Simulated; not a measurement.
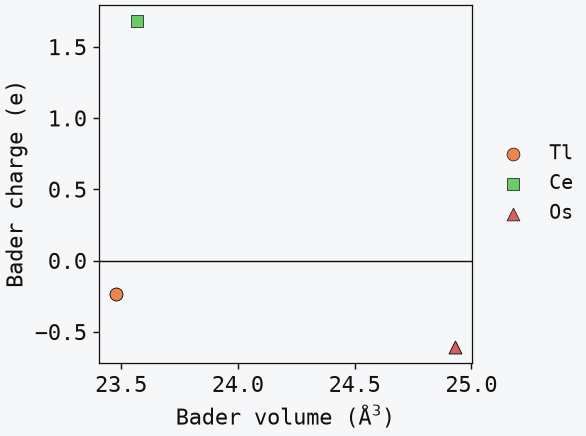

Bader charges of the atoms (positive: electrons lost), against the volumes of their basins.

System: CeTl$_{2}$Os$_{2}$, space group I4/mmm, 5 atoms in the cell, a structure borrowed from another compound.

```cif
data_structure
_symmetry_space_group_name_H-M 'I4/mmm'
_symmetry_Int_Tables_number 139
_cell_length_a 4.6883
_cell_length_b 4.6883
_cell_length_c 10.9550
_cell_angle_alpha 90.000
_cell_angle_beta 90.000
_cell_angle_gamma 90.000
_cell_volume 240.79
loop_
_atom_site_label
_atom_site_type_symbol
_atom_site_symmetry_multiplicity
_atom_site_Wyckoff_symbol
_atom_site_fract_x
_atom_site_fract_y
_atom_site_fract_z
_atom_site_occupancy
Ce1 Ce 2 a 0.00000 0.00000 0.00000 1
Os1 Os 4 d 0.50000 0.00000 0.75000 1
Tl1 Tl 4 e 0.50000 0.50000 0.87500 1
```

DFT with r2SCAN, PAW plane waves, no spin polarisation, 6×6×6 k mesh, 500 eV cutoff, cold smearing of 0.039 eV.

What are the charges by element?

Answer. The Bader charges are Ce +1.68 e, Tl −0.24 e and Os −0.60 e. Summed over the cell, Ce gives up most (1.7 e) and Os takes most (1.2 e).

Which atoms take the most room?

Answer. Os has the largest basins, 24.9 Å³ on average, and Tl the smallest, 23.5 Å³.

The structure was built from a prototype or by substitution, so it need not be a known phase. The atoms aren't at rest in this cell (largest force 0.7 eV/Å), so the relaxed material can differ. The cell is at −8 GPa in this functional. Spin-orbit coupling is left out, which matters for Tl and Os.

The run behind this (5 atoms in its input) took 2.6 min on one thread (processor not recorded). The program was a development build.
